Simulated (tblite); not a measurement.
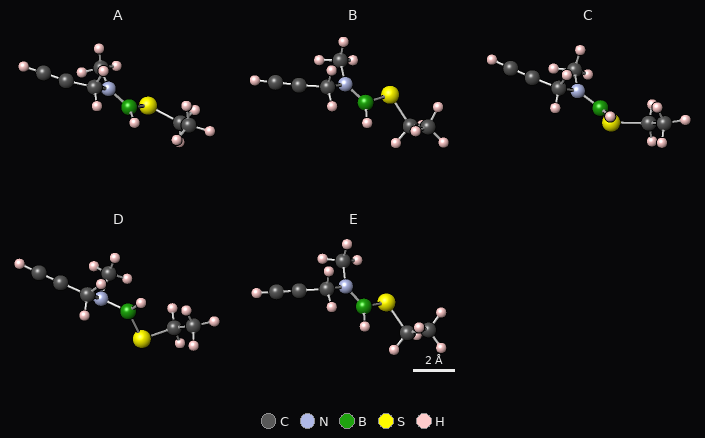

5 geometries from one relaxation of C$_{6}$H$_{12}$BNS, in shuffled order. The picture is a ball-and-stick view, seen from a free direction.

Method: tblite 0.8.0, GFN2-xTB geometry optimisation, gas phase. 

Order the frames from highest to lowest energy.

D, C, A, B, E. They are steps 0, 23, 63, 109, 177, at +48.4 kcal/mol, +16.7 kcal/mol, +5.14 kcal/mol, +2.97 kcal/mol relative to the last. Over 177 geometry steps the energy falls by 48.4 kcal/mol. The S atom moves most after the best rigid fit: 2.01 Å. Largest moves by element: S 2.01 Å, H 1.59 Å, C 1.03 Å, N 0.86 Å, B 0.47 Å. Near-neighbour distances that change, for instance: B–N 1.544 → 1.385 Å, B–S 1.864 → 1.805 Å, C–H 1.131 → 1.093 Å, C–H 1.111 → 1.089 Å. Bond angles that change, for instance: C–N–B 104.1° → 124.8°, C–N–B 102.5° → 122.7°, C–C–H 116.3° → 108.6°. Among other motions, groups turn about C–S by about 145°, B–S by about 55°.

Run time: the GFN2-xTB geometry optimisation behind this (21 atoms in its input) took 2.6 s of wall time on one thread of Arm Neoverse N1, with a peak memory of 0.18 GiB. The host was shared with other jobs.
